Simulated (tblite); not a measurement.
**Geometry relaxation, with input and output: C$_{3}$H$_{10}$GaO (charge −1) (part 1 of 2)**

The run: geometry relaxation of C$_{3}$H$_{10}$GaO, charge −1, SMILES C[O][GaH-]([CH3])[CH3]. Method and program: GFN2-xTB geometry optimisation, gas phase (tblite 0.8.0).

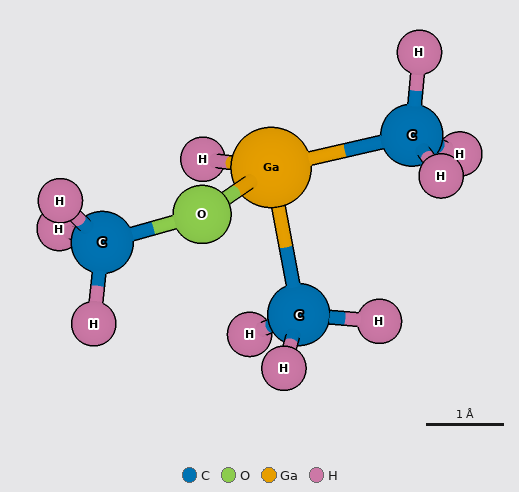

**Figure 1.** The input geometry (ball-and-stick view, seen at an oblique angle). Sticks mark near contacts. Bond lengths as drawn: C–Ga 1.92 to 2.05 Å, C–H 1.08 to 1.13 Å, C–O 1.36 Å, Ga–H 1.58 Å and Ga–O 1.80 Å.

### Results in brief

```json
{"quantity": "outcome", "value": "converged"}
{"quantity": "total energy", "value": "−462.6952 eV"}
{"quantity": "hardware", "value": "1 CPU thread, shared host"}
{"quantity": "wall time", "value": "1 s"}
{"quantity": "peak memory", "value": "0.31 GiB"}
```

### Input
```
{"job": {"kind": "relax", "xc": "GFN2-xTB", "basis": "xTB"}, "charge": -1, "multiplicity": 1}
C     -2.154400    -0.411100     0.235800
O     -0.807200    -0.558100     0.390600
Ga     0.501700     0.562100    -0.130000
C      2.296000     0.011500     0.274000
H     -2.580800    -1.200500    -0.403100
H     -2.701400    -0.483800     1.204400
H     -2.444600     0.576900    -0.217600
H     -0.047500     1.863400    -0.847400
H      2.336400    -1.099000     0.441900
H      2.619500     0.475200     1.234800
H      3.004100     0.273700    -0.501900
C      0.476800    -0.302500    -1.988900
H      1.516900    -0.485400    -2.308800
H     -0.055600    -1.265300    -1.972300
H     -0.016100     0.391200    -2.726000
```

The first line tells a small driver script what to run in tblite; the rest is the geometry in Å.

Launch command:
```bash
OMP_NUM_THREADS=1 python <driver script> task.json out
```

### What the program printed
```
step      E/eV     max force
  0    -461.16757    3.133
  1    -461.45954    2.094
  2    -461.77354    1.324
  3    -461.92609    1.212
  4    -462.11831    1.472
  5    -462.25165    1.225
  6    -462.35268    0.732
  7    -462.41702    0.557
  8    -462.45739    0.473
  9    -462.48133    0.392
 10    -462.50223    0.354
 11    -462.51394    0.276
 12    -462.52129    0.230
 13    -462.52935    0.312
 14    -462.53944    0.357
 15    -462.54941    0.291
 16    -462.55614    0.169
 17    -462.56004    0.173
 18    -462.56387    0.196
 19    -462.56943    0.193
 20    -462.57508    0.220
 21    -462.57931    0.197
 22    -462.58271    0.135
 23    -462.58539    0.124
 24    -462.58797    0.132
 25    -462.59076    0.125
 26    -462.59348    0.136
 27    -462.59621    0.133
 28    -462.59944    0.164
 29    -462.60373    0.198
 30    -462.60870    0.239
 31    -462.61348    0.255
 32    -462.61759    0.175
 33    -462.62093    0.152
 34    -462.62363    0.132
 35    -462.62595    0.142
 36    -462.62822    0.156
 37    -462.63081    0.150
 38    -462.63392    0.254
 39    -462.63699    0.184
 40    -462.63930    0.266
 41    -462.64149    0.130
 42    -462.64255    0.058
 43    -462.64306    0.074
 44    -462.64362    0.049
 45    -462.64403    0.050
 46    -462.64450    0.057
 47    -462.64521    0.113
 48    -462.64646    0.165
 49    -462.64842    0.181
 50    -462.65090    0.137
 51    -462.65331    0.157
 52    -462.65535    0.141
 53    -462.65712    0.170
 54    -462.65912    0.153
 55    -462.66128    0.120
 56    -462.66335    0.148
 57    -462.66561    0.156
 58    -462.66851    0.175
 59    -462.67117    0.145
 60    -462.67324    0.111
 61    -462.67484    0.113
 62    -462.67650    0.103
 63    -462.67677    0.187
 64    -462.67841    0.068
 65    -462.67894    0.067
 66    -462.68067    0.088
 67    -462.68141    0.079
 68    -462.68256    0.063
 69    -462.68308    0.063
 70    -462.68365    0.063
 71    -462.68432    0.059
 72    -462.68515    0.068
 73    -462.68559    0.171
 74    -462.67350    0.569
 75    -462.68678    0.068
 76    -462.68743    0.065
 77    -462.68500    0.471
 78    -462.69028    0.060
 79    -462.69136    0.049
 80    -462.69148    0.218
 81    -462.69277    0.049
 82    -462.69311    0.048
 83    -462.69388    0.046
 84    -462.69415    0.030
 85    -462.69443    0.048
 86    -462.69460    0.039
 87    -462.69483    0.025
 88    -462.69495    0.028
 89    -462.69503    0.024
 90    -462.69508    0.017
 91    -462.69512    0.011
 92    -462.69515    0.010
```

### Trajectory as extended XYZ (Å, eV, eV/Å), 32 of the 93 frames kept, from step=0 to step=92
```
15
Properties=species:S:1:pos:R:3:forces:R:3 step=0 energy=-461.16757
C    -2.1544   -0.4111    0.2358   -0.9220   0.5680  -0.0040
O    -0.8072   -0.5581    0.3906   -0.1540   0.0460   1.4580
Ga    0.5017    0.5621   -0.1300   -1.3770  -0.3640  -2.7910
C     2.2960    0.0115    0.2740    1.1680  -0.4560   2.3190
H    -2.5808   -1.2005   -0.4031    0.1280   0.0120  -0.1240
H    -2.7014   -0.4838    1.2044    0.1230   0.0380  -0.0070
H    -2.4446    0.5769   -0.2176    0.1300  -0.5790   0.1690
H    -0.0475    1.8634   -0.8474   -0.0120   0.7560   1.2120
H     2.3364   -1.0990    0.4419   -0.0690   0.8000  -0.2090
H     2.6195    0.4752    1.2348    0.5250  -0.3240  -0.3140
H     3.0041    0.2737   -0.5019    0.1170   0.0950  -0.0370
C     0.4768   -0.3025   -1.9889    0.1480   0.3420  -0.5100
H     1.5169   -0.4854   -2.3088   -0.3500  -0.1790  -0.6390
H    -0.0556   -1.2653   -1.9723    0.1690   0.1310  -0.5470
H    -0.0161    0.3912   -2.7260    0.3740  -0.8830   0.0260
15
Properties=species:S:1:pos:R:3:forces:R:3 step=3 energy=-461.92609
C    -2.1958   -0.3989    0.2471    0.3660  -0.3060   0.2540
O    -0.8343   -0.5427    0.5028   -0.0900   0.3800   0.3270
Ga    0.4411    0.5198   -0.3054    0.5020  -0.1570   0.8010
C     2.3367    0.0102    0.3618   -0.7720   0.6320  -0.6890
H    -2.5712   -1.1973   -0.4116    0.0540  -0.0250  -0.0040
H    -2.7051   -0.4791    1.2091   -0.4890   0.0290   0.1870
H    -2.4419    0.5545   -0.2141   -0.1390   0.2560  -0.1150
H    -0.0545    1.9368   -0.7464   -0.1200   0.5290   0.7040
H     2.3354   -1.0684    0.4372    0.0740  -0.2950   0.2150
H     2.6832    0.4690    1.2624    0.5430   0.0840   0.6180
H     3.0010    0.2752   -0.4796    0.0040   0.0040   0.4020
C     0.4888   -0.3091   -2.0392    0.0280  -0.6100  -0.7650
H     1.4990   -0.5016   -2.3682    0.3320  -0.2120  -0.6190
H    -0.0413   -1.2560   -2.0199   -0.0760  -0.3800  -0.4150
H     0.0022    0.3358   -2.7506   -0.2170   0.0710  -0.9010
15
Properties=species:S:1:pos:R:3:forces:R:3 step=6 energy=-462.35268
C    -2.1999   -0.4039    0.2867   -0.0930   0.2930   0.0430
O    -0.8578   -0.4814    0.6302    0.1830   0.1760  -0.3450
Ga    0.4383    0.4777   -0.3545    0.0900   0.2850   0.5650
C     2.3037    0.0628    0.3987    0.3950  -0.2130   0.4300
H    -2.5481   -1.1978   -0.4111    0.2860   0.0150   0.3220
H    -2.7735   -0.4730    1.2278   -0.2730  -0.0290  -0.1990
H    -2.4539    0.5519   -0.2152   -0.0180  -0.1330   0.2000
H    -0.0700    2.0497   -0.5651    0.1220  -0.3800   0.3090
H     2.3396   -1.0479    0.4607   -0.0990   0.3860   0.1800
H     2.7846    0.4596    1.3279   -0.4820  -0.2210  -0.5040
H     3.0042    0.2843   -0.4179    0.0400   0.1870   0.0200
C     0.4993   -0.3658   -2.1709   -0.1160   0.1990   0.0230
H     1.5238   -0.5459   -2.5033   -0.1170  -0.1280  -0.2830
H    -0.0420   -1.3094   -2.1211    0.0430  -0.2310  -0.3660
H    -0.0049    0.2873   -2.8873    0.0400  -0.2080  -0.3940
15
Properties=species:S:1:pos:R:3:forces:R:3 step=9 energy=-462.48133
C    -2.2023   -0.3864    0.3079    0.0160   0.0030  -0.0070
O    -0.8536   -0.4381    0.6422   -0.0550   0.0570  -0.0210
Ga    0.4545    0.4888   -0.3144   -0.0570   0.0030  -0.3670
C     2.3143    0.0695    0.4227   -0.0190  -0.0140  -0.2200
H    -2.5085   -1.1975   -0.3770    0.1600  -0.0590   0.1010
H    -2.8261   -0.4727    1.2166    0.0680   0.0180  -0.0110
H    -2.4644    0.5487   -0.1988   -0.1020   0.1490   0.0140
H    -0.0616    2.0495   -0.4639    0.1480  -0.3210   0.1640
H     2.3324   -1.0193    0.4915   -0.0120  -0.2390   0.0790
H     2.7801    0.4459    1.3273   -0.1200   0.2050   0.3120
H     3.0093    0.3068   -0.3907    0.0750   0.0820  -0.0680
C     0.4920   -0.3747   -2.2184   -0.0360   0.0520   0.1100
H     1.5157   -0.5740   -2.5812   -0.2760   0.0390   0.0260
H    -0.0343   -1.3459   -2.1978    0.1350   0.2150  -0.1230
H    -0.0039    0.2476   -2.9805    0.0740  -0.1910   0.0110
15
Properties=species:S:1:pos:R:3:forces:R:3 step=12 energy=-462.52129
C    -2.2024   -0.3762    0.3117    0.0360   0.0140  -0.0160
O    -0.8541   -0.4178    0.6413    0.0350   0.0880   0.0450
Ga    0.4546    0.4902   -0.3372    0.0860  -0.1860  -0.0440
C     2.3193    0.0669    0.4189   -0.1040   0.0030  -0.0090
H    -2.4798   -1.2047   -0.3572    0.0060  -0.0280  -0.0600
H    -2.8333   -0.4706    1.2134    0.1030   0.0290   0.0860
H    -2.4791    0.5606   -0.1913   -0.0770   0.0130  -0.0220
H    -0.0418    2.0122   -0.4177    0.0720  -0.0590   0.0440
H     2.3306   -1.0283    0.5079    0.0950   0.0290  -0.0170
H     2.7551    0.4596    1.3461   -0.2130   0.0620  -0.0600
H     3.0205    0.3213   -0.3891    0.0520  -0.0630   0.1010
C     0.4844   -0.3681   -2.2218   -0.0260  -0.0170  -0.1250
H     1.4903   -0.5772   -2.6000    0.1490   0.0670   0.0600
H    -0.0219   -1.3392   -2.2307   -0.1030  -0.0670   0.0830
H     0.0013    0.2195   -3.0084   -0.1100   0.1150  -0.0670
15
Properties=species:S:1:pos:R:3:forces:R:3 step=15 energy=-462.54941
C    -2.1959   -0.3674    0.3103   -0.0590   0.0250   0.0440
O    -0.8489   -0.3896    0.6442    0.0170   0.0100  -0.0440
Ga    0.4666    0.4582   -0.3667   -0.0980   0.0420   0.1340
C     2.3052    0.0623    0.4090    0.1420  -0.1250   0.1250
H    -2.4584   -1.2129   -0.3534   -0.0170   0.1590   0.0470
H    -2.8118   -0.4636    1.2262    0.0740  -0.0110  -0.0470
H    -2.5039    0.5711   -0.1905    0.0640  -0.2110   0.0330
H    -0.0106    1.9679   -0.3841    0.0560   0.1030  -0.0400
H     2.3488   -1.0350    0.5159    0.0950   0.1400   0.0190
H     2.6901    0.4857    1.3509   -0.2180  -0.0400  -0.1890
H     3.0394    0.3190   -0.3713    0.0030  -0.0390   0.1330
C     0.4734   -0.3659   -2.2436   -0.0130  -0.0400  -0.1450
H     1.4940   -0.5630   -2.5946   -0.0050   0.0250  -0.0350
H    -0.0304   -1.3395   -2.2347   -0.0310  -0.0500  -0.0240
H    -0.0141    0.2207   -3.0321   -0.0110   0.0130  -0.0120
15
Properties=species:S:1:pos:R:3:forces:R:3 step=18 energy=-462.56387
C    -2.1936   -0.3620    0.3173    0.0480  -0.0440   0.0370
O    -0.8452   -0.3699    0.6452    0.0120  -0.0670   0.0120
Ga    0.4663    0.4452   -0.3704   -0.0240   0.0570  -0.0760
C     2.3038    0.0520    0.4088   -0.0760  -0.0040  -0.0780
H    -2.4464   -1.2035   -0.3452   -0.0630  -0.0180  -0.0170
H    -2.7997   -0.4614    1.2321   -0.0250  -0.0330   0.0780
H    -2.5130    0.5603   -0.1877    0.0250   0.0380  -0.0300
H     0.0139    1.9585   -0.3599    0.0510   0.1490  -0.0780
H     2.3702   -1.0321    0.5280    0.0910  -0.1540   0.0800
H     2.6354    0.4994    1.3461   -0.0570   0.0570   0.1220
H     3.0535    0.3169   -0.3460    0.0760   0.0250   0.0050
C     0.4649   -0.3703   -2.2707   -0.0240   0.0210   0.0960
H     1.4938   -0.5558   -2.6055   -0.0770  -0.0050  -0.0690
H    -0.0365   -1.3474   -2.2494    0.0300   0.0150  -0.0850
H    -0.0238    0.2183   -3.0571    0.0120  -0.0360   0.0030
15
Properties=species:S:1:pos:R:3:forces:R:3 step=21 energy=-462.57931
C    -2.1871   -0.3623    0.3313   -0.0160  -0.0210  -0.0450
O    -0.8375   -0.3631    0.6455    0.0230  -0.0580   0.0050
Ga    0.4581    0.4430   -0.3878    0.1840  -0.0060  -0.0570
C     2.2981    0.0320    0.4038   -0.0280   0.0200   0.0270
H    -2.4471   -1.1928   -0.3380   -0.0420  -0.1920   0.0030
H    -2.7845   -0.4656    1.2512   -0.0360  -0.0050   0.0420
H    -2.5149    0.5477   -0.1874    0.0040   0.1680   0.0630
H     0.0542    1.9787   -0.3555    0.0470   0.0470  -0.0940
H     2.4149   -1.0488    0.5563   -0.0090   0.0350   0.0600
H     2.5512    0.5217    1.3508   -0.0090  -0.0530   0.0090
H     3.0823    0.3171   -0.3116   -0.0270   0.0290   0.0460
C     0.4503   -0.3709   -2.2870   -0.0200   0.0240  -0.0050
H     1.4780   -0.5462   -2.6275   -0.0060  -0.0100  -0.0150
H    -0.0392   -1.3531   -2.2793   -0.0020  -0.0040  -0.0280
H    -0.0333    0.2108   -3.0794   -0.0620   0.0260  -0.0110
15
Properties=species:S:1:pos:R:3:forces:R:3 step=24 energy=-462.58797
C    -2.1867   -0.3665    0.3311   -0.0240  -0.0020   0.0010
O    -0.8327   -0.3724    0.6399   -0.0300   0.0110  -0.0890
Ga    0.4726    0.4451   -0.3984   -0.0500  -0.0310  -0.0020
C     2.2948    0.0244    0.4048    0.0700   0.0070   0.0930
H    -2.4560   -1.2076   -0.3332    0.0060   0.0500   0.0840
H    -2.7797   -0.4687    1.2607    0.0400   0.0130  -0.0840
H    -2.5111    0.5583   -0.1779    0.0300  -0.0850   0.0970
H     0.0764    1.9943   -0.3772    0.0680  -0.0500  -0.0660
H     2.4312   -1.0527    0.5742   -0.0530   0.0680   0.0110
H     2.5174    0.5237    1.3543    0.0230  -0.0310   0.0220
H     3.0901    0.3206   -0.2942   -0.0250   0.0190   0.0530
C     0.4426   -0.3677   -2.2905    0.0070  -0.0190  -0.1020
H     1.4694   -0.5424   -2.6349    0.0090   0.0100  -0.0330
H    -0.0405   -1.3534   -2.2908   -0.0230   0.0110   0.0120
H    -0.0443    0.2133   -3.0823   -0.0490   0.0290   0.0020
15
Properties=species:S:1:pos:R:3:forces:R:3 step=27 energy=-462.59621
C    -2.1854   -0.3693    0.3366    0.0640  -0.0060   0.0550
O    -0.8274   -0.3689    0.6230    0.0650   0.0060  -0.0460
Ga    0.4848    0.4337   -0.4197   -0.0780  -0.0320  -0.0220
C     2.2948    0.0161    0.4182   -0.0600   0.0580   0.0170
H    -2.4579   -1.2179   -0.3111   -0.0400   0.0680  -0.0440
H    -2.7668   -0.4697    1.2677    0.0040  -0.0180   0.1010
H    -2.5111    0.5592   -0.1520   -0.0590  -0.0410  -0.0750
H     0.1287    1.9979   -0.3940    0.0510  -0.0790  -0.0640
H     2.4523   -1.0503    0.6073   -0.0460  -0.0490   0.0080
H     2.4560    0.5306    1.3685    0.0830   0.0210   0.1020
H     3.1055    0.3299   -0.2513    0.0250   0.0330   0.0300
C     0.4293   -0.3681   -2.3231    0.0130   0.0120   0.0430
H     1.4586   -0.5345   -2.6624   -0.0130   0.0100  -0.1060
H    -0.0475   -1.3565   -2.3170   -0.0160   0.0150  -0.0060
H    -0.0704    0.2158   -3.1051    0.0050   0.0010   0.0090
15
Properties=species:S:1:pos:R:3:forces:R:3 step=30 energy=-462.60870
C    -2.1774   -0.3765    0.3513   -0.0430   0.0200  -0.0030
O    -0.8114   -0.3736    0.5858   -0.0270  -0.0270   0.0810
Ga    0.4885    0.4155   -0.4505    0.2320   0.0390   0.0420
C     2.2897    0.0189    0.4501   -0.0920   0.0010  -0.0390
H    -2.4765   -1.2189   -0.2891   -0.0210  -0.0160  -0.0860
H    -2.7455   -0.4753    1.2914    0.1160  -0.0260   0.1590
H    -2.5164    0.5493   -0.1262   -0.1020   0.0520  -0.1150
H     0.2046    1.9911   -0.4511   -0.0360  -0.0420  -0.0330
H     2.4588   -1.0467    0.6485   -0.0340   0.0170  -0.0300
H     2.4133    0.5336    1.4081    0.0230   0.0170   0.0400
H     3.1208    0.3499   -0.1892   -0.0310  -0.0120   0.0520
C     0.4184   -0.3665   -2.3578    0.0090   0.0040   0.0520
H     1.4421   -0.5234   -2.7199   -0.0650  -0.0070  -0.1120
H    -0.0603   -1.3542   -2.3455    0.0250  -0.0050  -0.0420
H    -0.1051    0.2248   -3.1202    0.0460  -0.0160   0.0330
15
Properties=species:S:1:pos:R:3:forces:R:3 step=33 energy=-462.62093
C    -2.1767   -0.3809    0.3618   -0.0520   0.0190  -0.0390
O    -0.8032   -0.3831    0.5600   -0.0750   0.0690  -0.0070
Ga    0.5146    0.4062   -0.4683    0.0280   0.0240   0.0420
C     2.2786    0.0272    0.4805    0.1170  -0.0200   0.0880
H    -2.4979   -1.2184   -0.2813    0.0240   0.0080   0.0480
H    -2.7120   -0.4833    1.3271    0.1390   0.0090  -0.0610
H    -2.5326    0.5437   -0.1178   -0.0310  -0.0270   0.0520
H     0.2576    1.9777   -0.5127   -0.0780   0.0300   0.0100
H     2.4487   -1.0401    0.6737   -0.0190   0.0190  -0.0350
H     2.3999    0.5327    1.4485   -0.0850  -0.0240  -0.0600
H     3.1244    0.3659   -0.1360   -0.0300  -0.0390   0.0110
C     0.4151   -0.3652   -2.3767    0.0350  -0.0360  -0.0270
H     1.4218   -0.5170   -2.7842   -0.0140  -0.0340  -0.0640
H    -0.0676   -1.3509   -2.3690    0.0370  -0.0250  -0.0240
H    -0.1271    0.2338   -3.1200    0.0040   0.0290   0.0670
15
Properties=species:S:1:pos:R:3:forces:R:3 step=36 energy=-462.62822
C    -2.1773   -0.3800    0.3692    0.0750   0.0060   0.0070
O    -0.8008   -0.3695    0.5386    0.0740   0.1010  -0.0930
Ga    0.5396    0.3959   -0.4856   -0.0910  -0.0210  -0.0570
C     2.2798    0.0225    0.5076   -0.0350  -0.0050  -0.0360
H    -2.5044   -1.2209   -0.2624   -0.0010  -0.0390   0.0170
H    -2.6669   -0.4876    1.3522   -0.0360   0.0030   0.0020
H    -2.5539    0.5387   -0.1000   -0.0480   0.0240   0.0380
H     0.3062    1.9726   -0.5428   -0.0720   0.0310   0.0080
H     2.4589   -1.0391    0.7039   -0.0050  -0.0520   0.0390
H     2.3345    0.5394    1.4724   -0.0020  -0.0370   0.0070
H     3.1378    0.3744   -0.0781    0.0450   0.0170   0.0000
C     0.4095   -0.3693   -2.4072    0.0480  -0.0110   0.0140
H     1.4017   -0.5131   -2.8488    0.0400  -0.0300  -0.0430
H    -0.0699   -1.3566   -2.4052    0.0200  -0.0160   0.0000
H    -0.1512    0.2407   -3.1283   -0.0130   0.0290   0.0960
15
Properties=species:S:1:pos:R:3:forces:R:3 step=39 energy=-462.63699
C    -2.1678   -0.3774    0.3774   -0.0190   0.0020   0.0560
O    -0.7881   -0.3330    0.4849   -0.0370   0.0030  -0.0400
Ga    0.5599    0.3817   -0.5173    0.1300   0.0600  -0.1050
C     2.2782    0.0160    0.5394   -0.1400   0.0030  -0.1200
H    -2.5135   -1.2295   -0.2324    0.0610   0.0240   0.0110
H    -2.6057   -0.4928    1.3826   -0.0670  -0.0150   0.0500
H    -2.5928    0.5342   -0.0662   -0.0060  -0.0120   0.0050
H     0.3495    1.9661   -0.5931   -0.0460   0.0090  -0.0050
H     2.4621   -1.0444    0.7460    0.0050   0.0140   0.0320
H     2.2567    0.5363    1.5047    0.0640  -0.0620  -0.0220
H     3.1583    0.3875   -0.0035   -0.0180  -0.0130   0.0730
C     0.4161   -0.3779   -2.4412    0.0360  -0.0290  -0.0170
H     1.3820   -0.5140   -2.9425    0.0000   0.0290   0.0070
H    -0.0671   -1.3643   -2.4466    0.0110   0.0110   0.0140
H    -0.1842    0.2597   -3.1067    0.0270  -0.0240   0.0610
15
Properties=species:S:1:pos:R:3:forces:R:3 step=42 energy=-462.64255
C    -2.1685   -0.3752    0.3799   -0.0200   0.0010   0.0360
O    -0.7885   -0.3193    0.4684   -0.0270  -0.0010  -0.0150
Ga    0.5689    0.3887   -0.5286    0.0140   0.0520  -0.0220
C     2.2694    0.0157    0.5372    0.0340   0.0180   0.0430
H    -2.5112   -1.2297   -0.2284    0.0400   0.0210   0.0220
H    -2.5977   -0.4952    1.3902   -0.0290  -0.0110   0.0090
H    -2.6062    0.5327   -0.0603   -0.0050  -0.0170   0.0200
H     0.3303    1.9693   -0.6050    0.0000  -0.0040  -0.0230
H     2.4511   -1.0455    0.7466   -0.0140   0.0090  -0.0380
H     2.2673    0.5243    1.5104   -0.0210  -0.0290  -0.0450
H     3.1574    0.3864    0.0054   -0.0220  -0.0440   0.0230
C     0.4306   -0.3846   -2.4402    0.0110  -0.0040  -0.0130
H     1.3833   -0.5186   -2.9641    0.0250   0.0340   0.0030
H    -0.0601   -1.3662   -2.4471    0.0100  -0.0110   0.0250
H    -0.1825    0.2654   -3.0790    0.0060  -0.0130  -0.0230
15
Properties=species:S:1:pos:R:3:forces:R:3 step=45 energy=-462.64403
C    -2.1693   -0.3743    0.3874    0.0230   0.0040  -0.0030
O    -0.7886   -0.3105    0.4536    0.0150   0.0320   0.0180
Ga    0.5784    0.3929   -0.5414   -0.0360  -0.0270   0.0200
C     2.2671    0.0140    0.5440    0.0000  -0.0020   0.0000
H    -2.5075   -1.2296   -0.2184   -0.0160  -0.0260  -0.0010
H    -2.5897   -0.4985    1.4011    0.0080  -0.0050   0.0110
H    -2.6164    0.5296   -0.0491   -0.0270   0.0080   0.0210
H     0.3398    1.9695   -0.6205    0.0090   0.0240  -0.0270
H     2.4504   -1.0463    0.7525   -0.0390  -0.0180  -0.0250
H     2.2474    0.5205    1.5163   -0.0110  -0.0100  -0.0030
H     3.1617    0.3842    0.0270    0.0180   0.0000  -0.0040
C     0.4342   -0.3874   -2.4508    0.0040   0.0270   0.0080
H     1.3818   -0.5136   -2.9861    0.0040   0.0160   0.0060
H    -0.0573   -1.3692   -2.4537    0.0370   0.0070   0.0130
H    -0.1886    0.2668   -3.0765    0.0110  -0.0300  -0.0340
```

Hardware: one thread of Arm Neoverse V2. The machine was shared with other jobs.
